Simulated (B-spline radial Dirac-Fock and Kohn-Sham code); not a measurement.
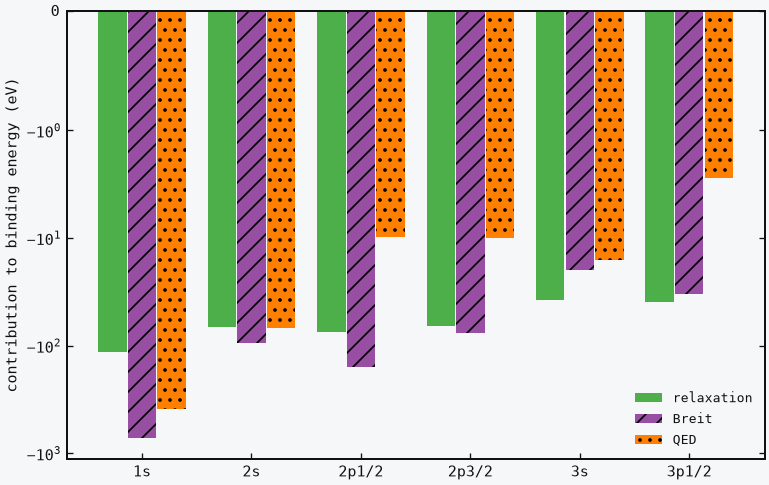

Bars give the relaxation, Breit and QED contributions (eV) to the binding energies of the deepest subshells, counted from the Koopmans value, on an axis that is logarithmic beyond ±1 eV. Species: Lr⁸⁺ in the configuration [Rn] 5f9. Method: Dirac–Fock ΔSCF (average of configuration, Fermi nucleus, Breit and QED terms, no correlation) (computed with a B-spline radial code). Open shells are averaged over j.

Question: Which correction is largest for 1s?

Answer: Breit, −719 eV.

Question: For which subshell is the relaxation energy largest in size?

Answer: 1s, −114 eV.

Question: How does the QED term of 2p1/2 compare with that of 1s?

Answer: −9.8 eV against −386 eV; the QED terms are weighted to the region near the nucleus, where s electrons have the most density.
